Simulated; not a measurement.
# Layer-resolved density of states of N/Pb(110)

The density of states of N/Pb(110), projected onto the atoms of each layer (LDA, 3 × 5 k-points in the plane). Symbols along the top name the layers, the dashed line is the Fermi level. The brightest or darkest 1 % of values share one colour.

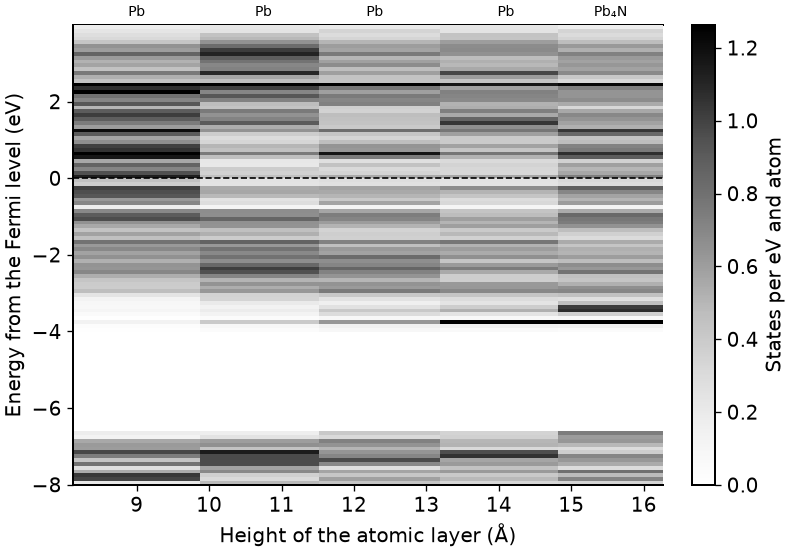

Within 1 eV of the Fermi level the Pb layer at 9.0 Å has the most states, 0.83 per eV and atom, and the Pb layers at 10.8 and 14.1 Å the fewest, 0.41. There is one N atom to 69.3 Å² of surface. N sits on the upper face alone. The lower face is bare. Spin–orbit coupling is left out.

Unless a measurement is named, the values are calculated.

Cost of the run (relaxation of atoms and DOS, LDA, Pb20N, 21 atoms, k-mesh 3×5×1, cutoff 420 eV): 5.1 min of wall time on 8 threads of Intel Xeon Platinum 8175M at 2.50GHz (Skylake/Cascade Lake), shared host.
